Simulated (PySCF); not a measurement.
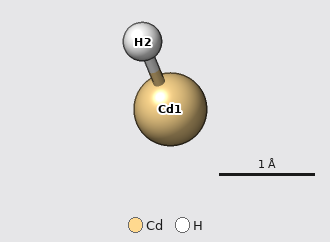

*The structure (ball-and-stick view, seen at an oblique angle; atoms are numbered from 1 in the order of the input). Sticks mark near contacts.*

Bond lengths as drawn: Cd–H 0.96 Å.

**Single-point calculation of CdH (charge −1)**

System: CdH, charge −1.
Method: RHF/sbkjc, polarizability (PySCF 2.14.0).

Some settings of this run were made unusual or wrong on purpose.

## Input
```python
from pyscf import gto, scf
from pyscf.prop.polarizability import rhf as pol

mol = gto.M(
    atom='Cd 0 0 0; H 0 0 1.82',
    basis='sbkjc',
    ecp={'Cd': 'sbkjc'},
    charge=-1,
    spin=0,
    unit='bohr',
    verbose=3,
)
mf = scf.RHF(mol)
mf.kernel()
print('polarizability (a.u.)')
print(pol.Polarizability(mf).polarizability().round(4))
mf.dip_moment()
print('orbital energies (hartree):', mf.mo_energy[..., max(0, mol.nelec[1]-3):mol.nelec[0]+3].round(4))
```

Launch command:
```bash
OMP_NUM_THREADS=1 python input.py
```

## Output
```
converged SCF energy = -166.036990949734
polarizability (a.u.)
[[96.3101 -0.      0.    ]
 [-0.     96.3101 -0.    ]
 [ 0.     -0.     32.3526]]

WARN: System has nonzero charge -1; the dipole moment is origin-dependent.
Location of origin: [0. 0. 0.]

Dipole moment(X, Y, Z, Debye): -0.00000, -0.00000,  4.03221
orbital energies (hartree): [-0.5632 -0.2055  0.0386  0.2366  0.2366  0.3738]
```

## Outcome

| quantity | value |
| --- | --- |
| outcome | converged |
| SCF energy | −166.036991 hartree |
| hardware | 1 CPU thread, shared host |
| wall time | 0.92 s |

Some settings of this run were drawn to be unusual or wrong. It converged; results that depend on the unusual settings are not reference values.

Hardware: one thread of Arm Neoverse V1. The machine was shared with other jobs.
